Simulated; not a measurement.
SiH4O: several calculations on one system

**1. Relaxation**

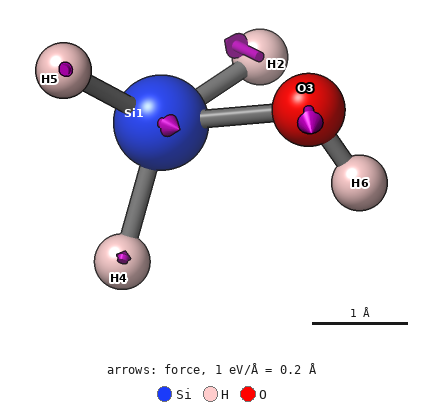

Starting geometry of SiH₄O (started from a transition state, displaced along its imaginary mode) with the computed forces as purple arrows. Style: ball-and-stick. Shown face on.

The calculation used RKS PBE0-D4/def2-TZVP. Settings: force threshold 0.005 eV/Å; at most 200 steps.

### What follows when this structure is relaxed?

It isn't relaxed: the largest force vector, on H2, is 3.42 eV/Å. The atoms end up moving mostly along the starting forces (cosine between the two patterns 0.88). The largest move after the best rigid fit is that of H2, 0.67 Å. By element the largest moves are H 0.67 Å, O 0.45 Å, Si 0.20 Å. Among the contacts that change: Si1–O3 1.718 → 1.648 Å, Si1–H4 1.528 → 1.489 Å, Si1–H5 1.518 → 1.480 Å, Si1–H2 1.475 → 1.489 Å. Bond angles that change, for instance: H2–Si1–O3 63.4° → 111.7°, H2–Si1–H5 130.5° → 109.9°, H2–Si1–H4 125.6° → 107.9°. Among other motions, groups turn about Si1–O3 by about 35°. The energy falls by 49.8 kcal/mol in 7 geometry steps. Largest force component: 3 eV/Å at the start, 0.0021 eV/Å at the end. Cost: 9 s on 2 threads of Arm Neoverse V1, with other jobs on the host.

**2. Relaxation**

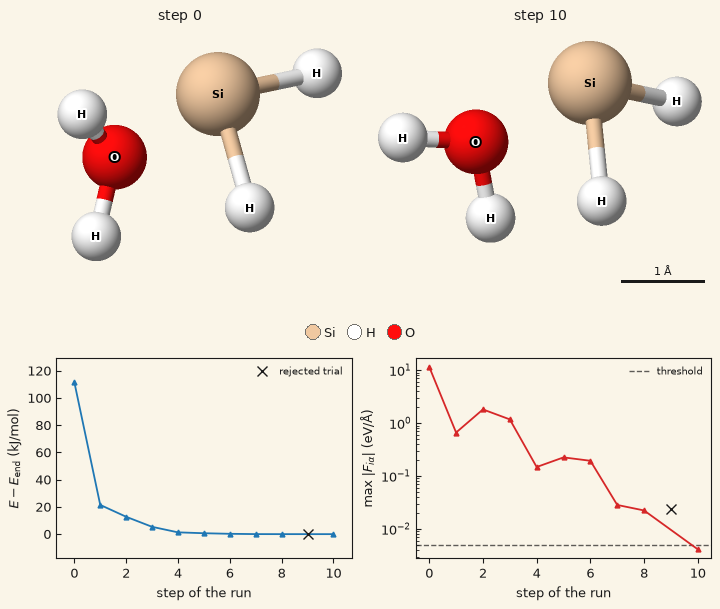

First and last geometry of a relaxation of SiH4O (started from a transition state, displaced along its imaginary mode), with the history of the run. Style: ball-and-stick. Shown from a free direction.

Computed with RKS PBE0-D4/def2-TZVP. Settings: force threshold 0.005 eV/Å; at most 200 steps.

Question: What do the curves and the structures tell?

Answer: It converged. The atom that moves furthest after the best rigid fit is an H atom (0.56 Å). By element the largest moves are H 0.56 Å, O 0.26 Å, Si 0.20 Å. Near-neighbour distances that change, for instance: H–Si 1.921 → 2.556 Å, H–O 0.831 → 0.963 Å, H–O 0.992 → 0.963 Å, H–Si 1.521 → 1.532 Å. Bond angles that change, for instance: H–O–H 115.0° → 107.8°, H–Si–H 98.8° → 92.5°. The energy falls by 111.7 kJ/mol in 9 accepted moves (10 points after the start). The largest force component goes from 12 to 0.0041 eV/Å. The line search rejected the trial step at point 9 of the run, counted from 0.

**3. Reaction**

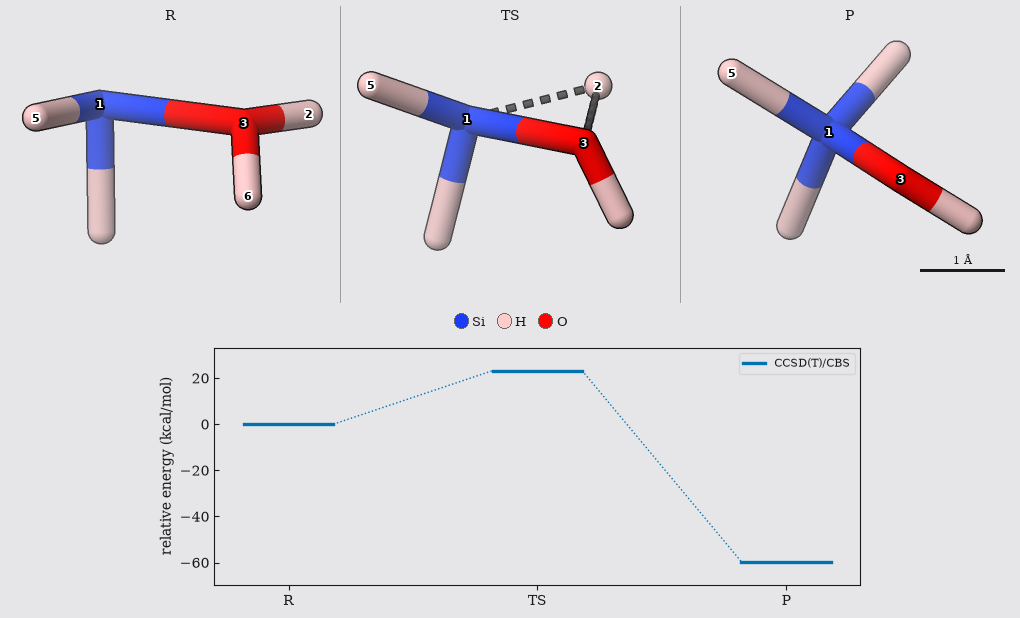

A reaction step of SiH₄O, with its energy diagram. Style: stick. Shown at a tilt. Dashed sticks mark bonds that form or break.

Stationary points at PBE0-D4/def2-TZVP, single-point energies with CCSD(T)/CBS (def2-TZVPP where no basis is named). The energies are electronic, without zero-point or thermal terms, and both ends are the minima reached downhill from the saddle, with any fragments still in contact. CCSD(T)/CBS stands for a frozen-core estimate: MP2 correlation extrapolated from def2-TZVPP and def2-QZVPP, CCSD(T) minus MP2 from the smaller set.

### What happens, and what does it cost?

From R over the saddle to P, a bond forms: H–Si (2.56 → 1.63 → 1.49 Å). A bond breaks: H–O (0.96 → 1.26 → 2.60 Å). Bonds that stay but change much: O–Si (2.06 → 1.90 → 1.65 Å). The saddle has one imaginary mode, 1526i cm⁻¹. With CCSD(T)/CBS the barrier is 23.2 kcal/mol from R and 82.9 kcal/mol from P, and P lies 59.7 kcal/mol below R.

**4. Path**

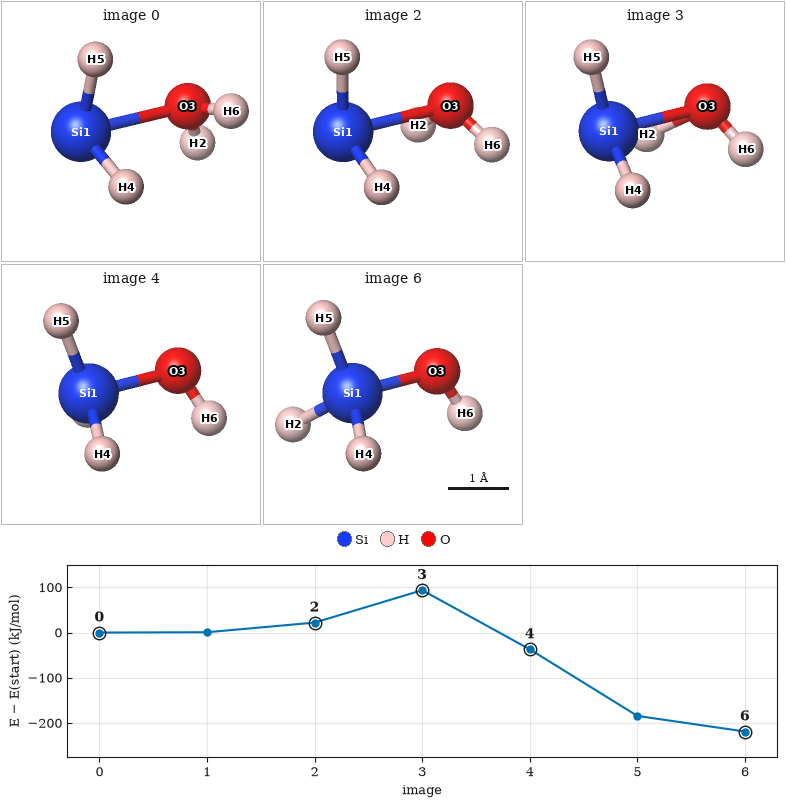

A search for the minimum-energy path of SiH$_{4}$O by the nudged elastic band. Images are numbered from 0 (start) to 6 (end). A ball-and-stick model, seen from a free direction.

All numbers below come from RKS PBE0-D4/def2-SVP. Run with 5 movable images; climbing image.

Read off the barrier and say what moves.

The energy climbs by 93.7 kJ/mol to image 3 and then falls by 312.5 kJ/mol, so the end point sits at −218.8 kJ/mol. A hydrogen atom shifts from one atom to another. Breaking: H2–O3 (0.96 → 1.29 at the top → 2.60 Å). Forming: Si1–H2 (2.56 → 1.62 at the top → 1.49 Å). The band converged in 10 iterations. The largest component of the band force went from 4.5 to 0.026 eV/Å. The climbing image converged on the top of the path. The largest force component is 0.20 eV/Å at the start and 0.50 eV/Å at the end; unless such forces sit on atoms held in place, that end is no minimum, and the barrier measured from it can be far off.

Cost: 44 s on 2 threads of Arm Neoverse V1, with other jobs on the host.
